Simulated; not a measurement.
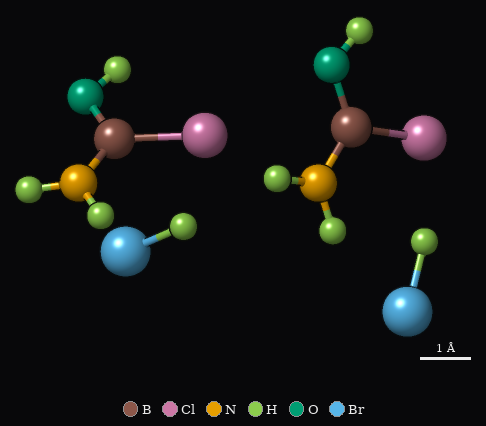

Two geometries of BNH₄OBrCl, drawn at one scale. One is the start of a relaxation, the other its converged end. The picture is a ball-and-stick view, seen from a free direction.

All numbers below come from RKS LDA/def2-SVP. Settings: no spin polarisation; force threshold 0.03 eV/Å; at most 50 steps.

Question: Which of the two is the end point?

Answer: The right one is the relaxed one. The run was meant to prepare an end point of a later path (reaction) calculation, from a guessed geometry; whether the relaxed structure still is that end point isn't judged here. The Br atom moves most after the best rigid fit: 1.92 Å. Largest moves by element: Br 1.92 Å, Cl 1.57 Å, H 1.45 Å, O 1.14 Å, N 0.55 Å, B 0.34 Å. Some distances before and after: Br–H 1.507 → 1.472 Å, B–Cl 1.841 → 1.815 Å, H–N 1.020 → 1.029 Å, B–N 1.390 → 1.386 Å. After 22 accepted moves (24 points after the start) the energy has fallen by 6.10 kcal/mol. Largest force component: 0.88 eV/Å at the start, 0.015 eV/Å at the end. The line search rejected the trial steps at points 6, 21 of the run, counted from 0. The forces were under the threshold at step 7 (counted from 0), but the run went on from there.

Limits of the set-up: the start holds two separate molecules, 2.6 Å apart at their closest, whose relative position is a soft coordinate and is computed without a dispersion correction.

The LDA/def2-SVP relaxation behind this (9 atoms in its input) took 41 s (wall time) on 4 threads of Arm Neoverse N1, with a peak memory of 0.18 GiB. The command was `dft run input.yaml --threads 4 --pin off --max-ram 5120MiB --backend cpu --events-out ev --progress --plain --runs-dir out`. The host was shared, and the program was a development build.
